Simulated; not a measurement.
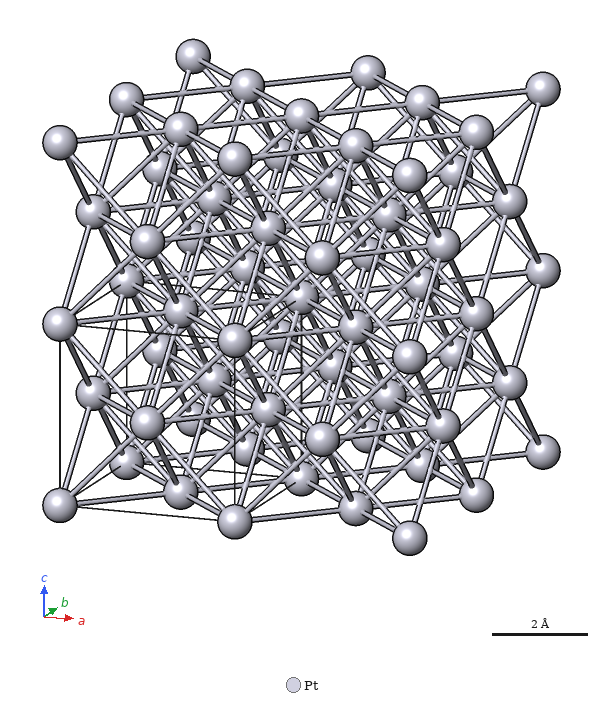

The structure as given in the input (ball-and-stick view of the cell 4 times as large as that of the calculation, set on its symmetry axes, repeated 2 × 2 × 2, seen slightly off an axis). Near neighbours in the crystal (not all of them lie inside the picture): Pt has 12 Pt at 2.81 Å.

Pt: single-point calculation

System: Pt (Fm-3m, 1 atom in the cell).
Method: DFT PBE, spin-orbit coupling, plane waves, PAW.

It belongs to a series of runs on one base structure; here: bulk with spin-orbit coupling.

### Input file
```yaml
crystal:
  lattice:
    - [2.8072933478, 0.0, 0.0]
    - [-1.4036466739, 2.431187355, 0.0]
    - [1.4036466739, 0.810395785, 2.2921454201]
  atoms:
    - { symbol: Pt, position: [0.0, 0.0, 0.0] }
basis:
  ecutwfc: 420
kpoints:
  mp_grid: { grid: [12, 12, 15] }
hamiltonian:
  xc: pbe
scf:
  occupations: { method: gaussian, width: 0.1 }
output:
  forces: true
  stress: true
  eigenvalues: true
magnetization:
  noncollinear: true
  spin_orbit: true
```

Hardware: 2 threads of AMD EPYC (Zen 5), 16 GiB of memory available, shared host.

Command:
```bash
dft run input.yaml --threads 2 --pin off --max-ram 5120MiB --backend cpu --events-out ev --progress --plain --runs-dir out
```

### The program's output
```
Warning: crystal.symmetry: narrowed to the stabiliser of the k-point mesh — unitary ops 48 → 4, anti-unitary 48 → 4; excluded 88 operations that carry a point of the 12×12×15 mesh (shift [0, 0, 0]) off the mesh (the run samples exactly the mesh kpoints.mp_grid names, as under crystal.symmetry.detect: false, and its converged state has the mesh's symmetry, not the crystal's; ε∞, the Born charges and the force constants of a linear response (`dielectric:` by the response, `phonons.method: dfpt`) are averaged over those of the crystal's operations that the state keeps within a tolerance, where `mesh_tensors`, `unaveraged_element` or `gamma_mean_max_change_ev_ang2` stands beside them; a row that `dielectric.field_direction` solves alone is averaged likewise, with nothing beside; a Γ-centred mesh of equal divisions is mapped onto itself by every operation and keeps the whole group, as does a half-shifted one under kpoints.further_shifts: images)
Engine: dft, x86_64-unknown-linux-gnu
Pseudopotentials: kind: paw_fr
Pseudopotential: Pt, paw_fr, valence charge 18, recommended cutoff 420 eV (normal), Pt.paw#standard-fr
Functional definition: PBE
  parameter kappa = 0.804
  parameter beta = 0.06672455060314922
  exchange = pbe_x(kappa = kappa, mu = beta*pi^2/3)
  correlation = pbe_c(beta = beta)
non-collinear run that drives no moment, with spin-orbit: no starting moment large enough to seed its density (crystal.atoms[].spin), no starting occupations that ask for one, no magnetisation constraint and no magnetic field, so the semilocal B_xc is pinned to zero
Crystal: 1 atoms, lattice volume = 15.644 Å³
Basis set: ecut = 420 eV, 331 PW (Γ), exchange–correlation on 40×40×40 points (8 copies of the dense FFT grid, shifted against one another)
Bands: 26, of which v1, the nominal top of the filled ones, is band 18 counted from 1 (17 counted from 0)
Symmetry: 4 space group operations + 4 with time reversal
k-points: 589 of 2160
Projection manifold: j_resolved (fully-relativistic pseudo-atomic orbitals)
Non-local potential: Pt, projectors of the file, l = 0: 3, l = 1: 4, l = 2: 4, l = 3: 2
PAW form: soft (Blöchl's): semilocal exchange-correlation on the pseudo side does not see the compensation charge
PAW one-centre angular grid: Pt, 590 points (default); XC on 64 Gauss nodes
Initial density: superposition of atomic densities (chi_scale 0.1, normalization cell)
Initial wavefunctions: pseudopotential atomic-orbital guess
Functional: x = pbe(κ = 0.804, μ = 0.2195149727645171), c = pbe(β = 0.06672455060314922)
SCF iter   1: F=—  HF=-12558.005766 eV  |F-HF|=—  |Δ(HF+E_count)|=         —  Δρ=8.56e-2  dr2=1.12e0  dr2_m=0.00e0 (ungated)  ethr=3.10e-3  |M|=0.00e0 ∫|m|=0.00e0 μB  |m|>n=0.0e0 m-floor=0.0e0 τ_xc=0.0e0  β_m=0.30  ⟨swp⟩=5.8  Hψ=34835  notcnv=0  defer=324
preconditioner: auto → none  [metal: Δε(μ)=0.007 eV  Ē_g=13.528 eV  σ=0.100 eV  W_gap=0.04  n_scr=8 (ndim 8)  ℏωp=29.7 eV  f_vac=0.000  D(μ)=1.51/eV (n_scr^D=14)  sad-step TF]
SCF iter   2: F=—  HF=-12557.810325 eV  |F-HF|=—  |Δ(HF+E_count)|=   1.95e-1  Δρ=5.83e-2  dr2=5.08e-1  dr2_m=0.00e0 (ungated)  ethr=3.10e-3  |M|=0.00e0 ∫|m|=0.00e0 μB  |m|>n=0.0e0 m-floor=0.0e0 τ_xc=0.0e0  β_m=0.60  ⟨swp⟩=2.0  Hψ=11290  notcnv=0  defer=1760
SCF iter   3: F=—  HF=-12557.657652 eV  |F-HF|=—  |Δ(HF+E_count)|=   1.53e-1  Δρ=7.55e-3  dr2=3.47e-3  dr2_m=0.00e0 (ungated)  ethr=2.82e-3  |M|=0.00e0 ∫|m|=0.00e0 μB  |m|>n=0.0e0 m-floor=0.0e0 τ_xc=0.0e0  β_m=0.80  ⟨swp⟩=2.0  Hψ=10972  notcnv=0  defer=1766
SCF iter   4: F=—  HF=-12557.659808 eV  |F-HF|=—  |Δ(HF+E_count)|=   2.16e-3  Δρ=1.50e-3  dr2=3.33e-4  dr2_m=0.00e0 (ungated)  ethr=1.93e-5  |M|=0.00e0 ∫|m|=0.00e0 μB  |m|>n=0.0e0 m-floor=0.0e0 τ_xc=0.0e0  β_m=0.68  ⟨swp⟩=2.8  Hψ=14196  notcnv=0  defer=1790
SCF iter   5: F=—  HF=-12557.659695 eV  |F-HF|=—  |Δ(HF+E_count)|=   1.14e-4  Δρ=7.10e-5  dr2=4.21e-7  dr2_m=0.00e0 (ungated)  ethr=1.85e-6  |M|=0.00e0 ∫|m|=0.00e0 μB  |m|>n=0.0e0 m-floor=0.0e0 τ_xc=0.0e0  β_m=0.78  ⟨swp⟩=2.0  Hψ=9741  notcnv=0  defer=1790
SCF iter   6: F=—  HF=-12557.659695 eV  |F-HF|=—  |Δ(HF+E_count)|=   2.55e-8  Δρ=2.40e-5  dr2=4.01e-8  dr2_m=0.00e0 (ungated)  ethr=5.56e-10  |M|=0.00e0 ∫|m|=0.00e0 μB  |m|>n=0.0e0 m-floor=0.0e0 τ_xc=0.0e0  β_m=0.74  ⟨swp⟩=8.8  Hψ=37824  notcnv=0
SCF iter   7: F=-12557.659695 eV  HF=-12557.659695 eV  |F-HF|=1.52e-9  |Δ(HF+E_count)|=   3.44e-9  Δρ=6.46e-6  dr2=2.74e-9  dr2_m=0.00e0 (ungated)  ethr=2.23e-10  |M|=0.00e0 ∫|m|=0.00e0 μB  |m|>n=0.0e0 m-floor=0.0e0 τ_xc=0.0e0  ⟨swp⟩=1.1  Hψ=22217  notcnv=0
SCF 1 converged in 7 iterations: F = -12557.659695 eV  dr2 = 2.74e-9
  greatest PAW one-centre occupation: 1.000 electrons in one spin orbital (limit 2), on the Pt atom at site 0 (counted from 0), in its partial waves of l = 0
```

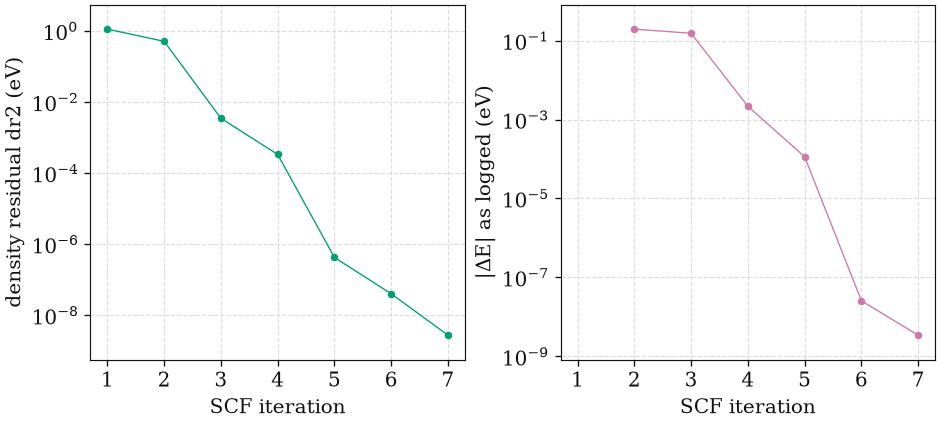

Convergence of the self-consistent field: density residual dr2 and size of the energy change against the SCF iteration. The residual falls at every step.

```
SCF converged after 7 iterations
Magnetization: |M| = 0.0000 μB,  M = (+0.0000, +0.0000, +0.0000) μB
Absolute magnetization: 0.0000 μB (∫|m|)
  site 0: m = (+0.0000, +0.0000, +0.0000) μB, |m| = 0.0000 μB  (R = 1.16 Å)
Free energy (F): -12557.659695 eV
Harris-Foulkes:  -12557.659695 eV  (|F-HF|=1.52e-9)
Internal energy: -12557.651627 eV  (E = F + TS)
E sigma→0 (E₀):  -12557.655661 eV
Entropy (-TS):   -0.008068 eV (-8.068 meV/atom)
Fermi energy:    22.379250 eV
--- Per-component energies (eV) ---
  E_band       = -150.622155
  E_kinetic    = 636.617168
  E_local      = -1503.641797  (includes V_loc(G=0)·N_el)
  E_nonlocal   = 188.021533
  E_hartree    = 557.215921
  E_xc         = -261.703471
  E_vxc        = -302.789574  (∫ρ·V_xc dr)
  E_paw        = -9480.206409  (= ΣΔE_a)
  E_vpaw       = -283.263256  (= ΣTr[D̂ρ^β])
  E_aug_tail   = 0.000171  (compensation charges beyond the density's cutoff)
  E_ewald      = -2693.954742
  E_smearing   = -0.008068  (= −TS)
  E_closure    = 0.000000  (closes the sum)
  Σ components = -12557.659695   (vs F -12557.659695, Δ=0.00e0)
--- Forces (eV/Å), atoms counted from 1 ---
  atom   1  Pt    -0.00000000    -0.00000000     0.00000000
  max |Σ_I F_I| component: 1.58e-30 eV/Å
--- Stress (GPa, compression-positive) ---
        0.451658      -0.052813      -0.033510
       -0.052813       0.512641      -0.019347
       -0.033510      -0.019347       0.241408
  P = ⅓ Tr σ = 0.4019 GPa (4.019 kbar)
--- Band table (eV; the first three rows and the last of 589) ---
  k-point 0: bands = ["-75.8762", "-75.8762", "-41.1062", "-41.1062", "-26.0023", "-26.0023", "-25.9981", "-25.9981", "12.4858", "12.4858", "18.2665", "18.2665", "18.2696", "18.2696", "19.2582", "19.2582", "20.9614", "20.9614", "20.9629", "20.9629", "37.0121", "37.0121", "41.1538", "41.1538", "41.9137", "41.9137"]
  k-point 1: bands = ["-75.8750", "-75.8750", "-41.1101", "-41.1101", "-26.0194", "-26.0194", "-26.0015", "-26.0015", "12.6581", "12.6581", "18.2536", "18.2536", "18.3093", "18.3093", "19.2861", "19.2861", "20.8995", "20.8995", "20.9571", "20.9571", "37.2708", "37.2708", "40.6433", "40.6433", "41.7697", "41.7697"]
  k-point 2: bands = ["-75.8715", "-75.8715", "-41.1211", "-41.1211", "-26.0678", "-26.0678", "-26.0111", "-26.0111", "13.1519", "13.1519", "18.1888", "18.1888", "18.3963", "18.3963", "19.4137", "19.4137", "20.7483", "20.7483", "20.9836", "20.9836", "37.9229", "37.9229", "38.9590", "38.9590", "42.3705", "42.3705"]
  k-point 588: bands = ["-75.8480", "-75.8480", "-41.1965", "-41.1965", "-26.3851", "-26.3851", "-26.0811", "-26.0811", "15.3358", "15.3358", "18.1137", "18.1137", "19.1175", "19.1175", "21.4113", "21.4113", "22.2785", "22.2785", "22.9227", "22.9227", "27.9860", "27.9860", "36.6137", "36.6137", "40.1418", "40.1418"]
```

### Results in brief

- outcome: converged
- space group (tolerance 0.01 Å): Fm-3m (225)
- electrons treated: 18
- free energy: −12557.6597 eV
- Fermi energy: 22.379 eV
- gap on the k-point mesh: none (metallic)
- net moment of the cell: 0.00 μB
- integrated absolute moment: 0.00 μB
- pressure: 0.40 GPa
- largest force (length of the vector): under 0.001 eV/Å
- wall time: 4.1 s (CPU time 7.9 s)
- peak memory: 0.68 GiB

### Notes

The program warns: the k-point mesh lowers the symmetry that the run can use.
